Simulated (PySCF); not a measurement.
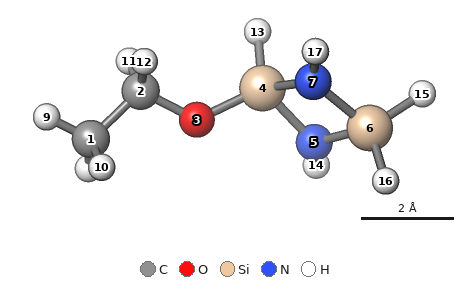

Fig. 1: The structure (ball-and-stick view, seen at a tilt; atoms are numbered from 1 in the order of the input).

# C2H10N2OSi2: NMR shielding calculation

C2H10N2OSi2, SMILES CCO[SiH]1N[SiH2]N1, computed with GIAO PBE0/pcSseg-1 NMR shielding, non-relativistic, gas phase (PySCF 2.14.0).

The geometry comes from this level: GFN2-xTB. Figures and captions count atoms from 1; the log counts them from 0 in places.

Log:
```
coarse grid: 14832 points
cycle   1  E = -845.2602911788  dE =  9.722e-01  |g| = 8.934e-01  |ddm| = 3.737e+00
cycle   2  E = -845.0597764375  dE =  2.005e-01  |g| = 1.334e+00  |ddm| = 1.926e+00
cycle   3  E = -845.4153772157  dE = -3.556e-01  |g| = 1.019e-01  |ddm| = 1.334e+00
cycle   4  E = -845.4167925251  dE = -1.415e-03  |g| = 5.657e-02  |ddm| = 1.091e-01
cycle   5  E = -845.4174056456  dE = -6.131e-04  |g| = 1.170e-02  |ddm| = 4.855e-02
cycle   6  E = -845.4174309202  dE = -2.527e-05  |g| = 3.611e-03  |ddm| = 1.154e-02
cycle   7  E = -845.4174338654  dE = -2.945e-06  |g| = 3.499e-04  |ddm| = 2.843e-03
final grid: 133184 points
cycle   8  E = -845.4629978748  dE = -2.090e-05  |g| = 1.115e-02  |ddm| = 1.909e-02
cycle   9  E = -845.4629714553  dE =  2.642e-05  |g| = 1.632e-02  |ddm| = 1.813e-02
cycle  10  E = -845.4630219328  dE = -5.048e-05  |g| = 1.342e-03  |ddm| = 1.128e-02
cycle  11  E = -845.4630223225  dE = -3.897e-07  |g| = 2.024e-04  |ddm| = 1.269e-03
cycle  12  E = -845.4630223299  dE = -7.381e-09  |g| = 6.945e-05  |ddm| = 1.979e-04
cycle  13  E = -845.4630223307  dE = -7.615e-10  |g| = 2.760e-05  |ddm| = 6.521e-05
```

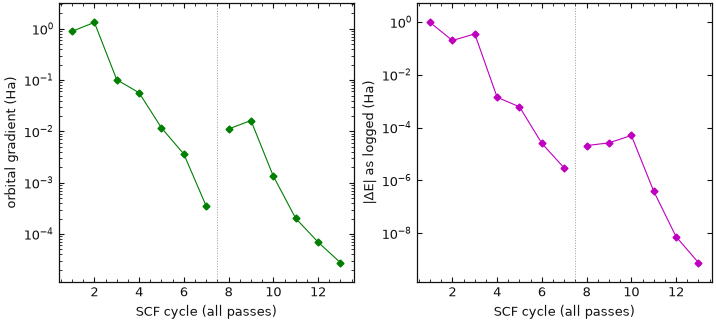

Fig. 2: Convergence of the self-consistent field: orbital gradient and size of the energy change against the SCF cycle. The dotted line marks the change from a coarse to the final integration grid. The first 7 cycles use a coarse grid, the final grid takes over at cycle 8, and the field converges after 13 cycles in all.

```
converged SCF energy = -845.4630223307

GIAO shielding tensors (ppm)
atom      isotropic    diamagn.    paramagn.     s11        s22        s33       span
  0 C      166.587     245.980     -79.393    149.198    164.755    185.807     36.609
  1 C      127.252     242.533    -115.281    100.166    114.339    167.252     67.086
  2 O      247.807     401.096    -153.289    173.538    252.519    317.365    143.827
  3 Si     390.177     882.522    -492.345    370.609    385.218    414.705     44.095
  4 N      238.556     324.761     -86.205    196.742    229.145    289.781     93.038
  5 Si     382.192     881.469    -499.277    358.106    384.032    404.437     46.331
  6 N      233.301     325.205     -91.904    198.533    212.679    288.691     90.158
  7 H       30.186      29.058       1.128     26.545     28.593     35.420      8.875
  8 H       30.731      26.800       3.931     26.765     27.697     37.731     10.965
  9 H       30.057      29.527       0.530     26.200     28.668     35.303      9.103
 10 H       27.598      29.836      -2.239     22.171     28.008     32.614     10.443
 11 H       27.698      30.692      -2.995     21.964     28.431     32.698     10.733
 12 H       26.223      30.641      -4.419     22.371     24.572     31.725      9.355
 13 H       31.534      33.438      -1.903     23.992     26.224     44.387     20.395
 14 H       26.186      28.563      -2.377     22.795     23.872     31.889      9.094
 15 H       26.182      29.642      -3.460     22.678     23.278     32.590      9.912
 16 H       31.336      33.478      -2.142     23.965     26.129     43.913     19.948
```

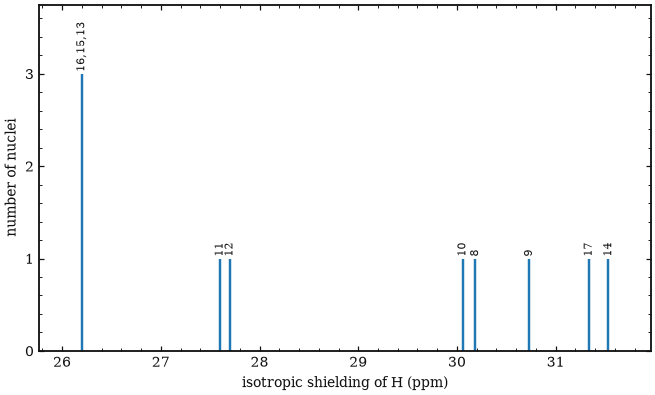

Fig. 3: Isotropic shieldings of the hydrogen nuclei in this fixed geometry, labelled by atom number; shielding grows to the right, so chemical shift grows to the left. The least shielded is H16 (26.2 ppm), the most shielded H14 (31.5 ppm).

This output came from the following input.

The input:
```
{"job": {"kind": "nmr", "xc": "PBE0", "basis": "pcSseg-1", "pop": false}, "charge": 0, "multiplicity": 1}
C     -3.013875    -0.331091     0.555029
C     -1.892124     0.572488     0.067013
O     -0.724006    -0.176149    -0.093976
Si     0.719464     0.340394    -0.577031
N      1.737267    -1.013495    -0.927686
Si     3.039611    -0.523771     0.104400
N      1.918364     0.696814     0.628841
H     -3.163542    -1.144701    -0.149376
H     -3.935900     0.236322     0.649091
H     -2.752771    -0.754530     1.520916
H     -2.162235     1.030639    -0.893043
H     -1.717314     1.381580     0.786339
H      0.623030     1.369534    -1.612044
H      1.694075    -1.688233    -1.665725
H      4.186076     0.008700    -0.627384
H      3.380481    -1.488765     1.141236
H      2.056401     1.496293     1.217635
```

The first line tells a small driver script what to run in PySCF; the rest is the geometry in Å.

Command:
```bash
OMP_NUM_THREADS=1 python <driver script> task.json out
```

Results in brief:

| quantity | value |
| --- | --- |
| outcome | converged |
| total energy | −845.463022 hartree |
| HOMO | −6.79 eV |
| LUMO | 0.29 eV |
| dipole moment | 1.35 D |
| isotropic shielding, C | 127.3 to 166.6 ppm |
| isotropic shielding, O | 247.8 ppm |
| isotropic shielding, Si | 382.2 to 390.2 ppm |
| isotropic shielding, N | 233.3 to 238.6 ppm |
| isotropic shielding, H | 26.2 to 31.5 ppm |
| hardware | 1 CPU thread, shared host |
| wall time | 62 s |
| peak memory | 0.89 GiB |

Remarks:

Settings chosen away from the usual ones: PBE0/pcSseg-1.

Hardware used: one thread of Intel Xeon at 2.7 GHz. The machine was shared with other jobs.
